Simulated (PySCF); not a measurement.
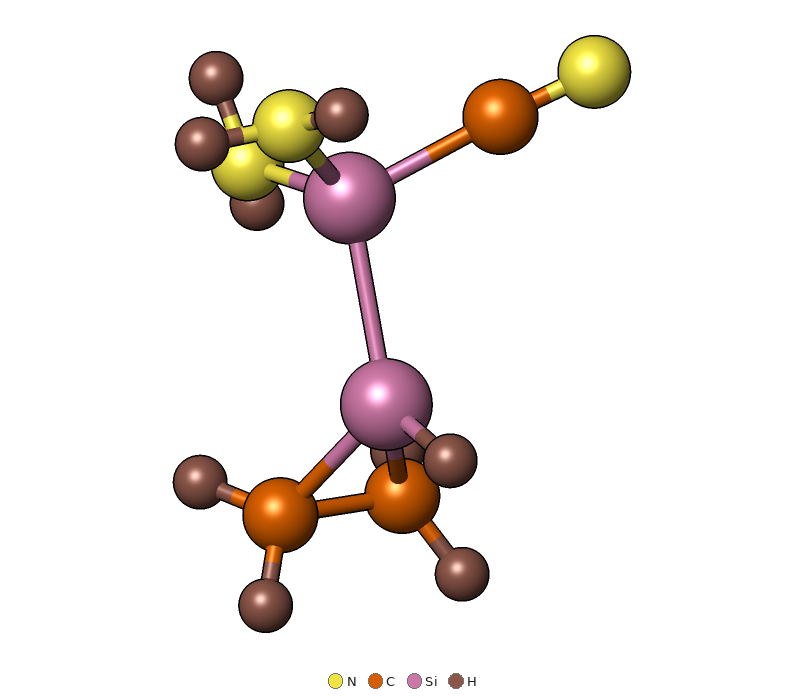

Source: calculation with PySCF.

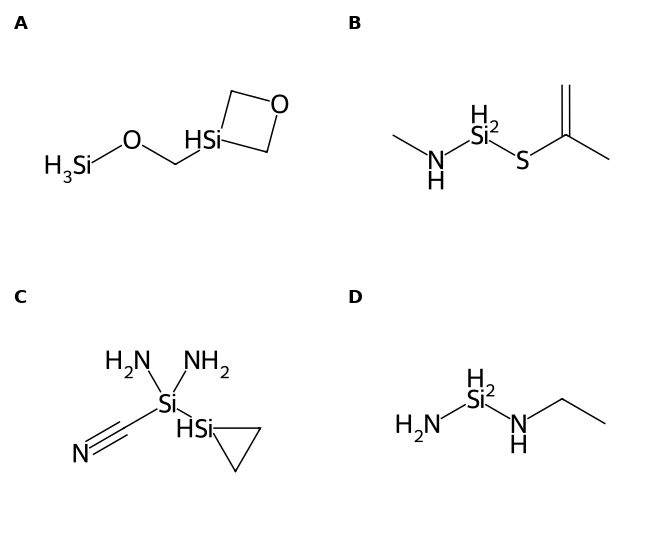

The first picture shows one of the molecules drawn in the second. Which?

Answer. C, `N#C[Si](N)(N)[SiH]1CC1`.

Time and hardware: 4 timed runs behind this (inputs of 15 to 18 atoms) took 61 s to 2.4 min of wall time each, on one thread of Intel Xeon at 2.5 GHz. The hosts were shared, so the times are rough.
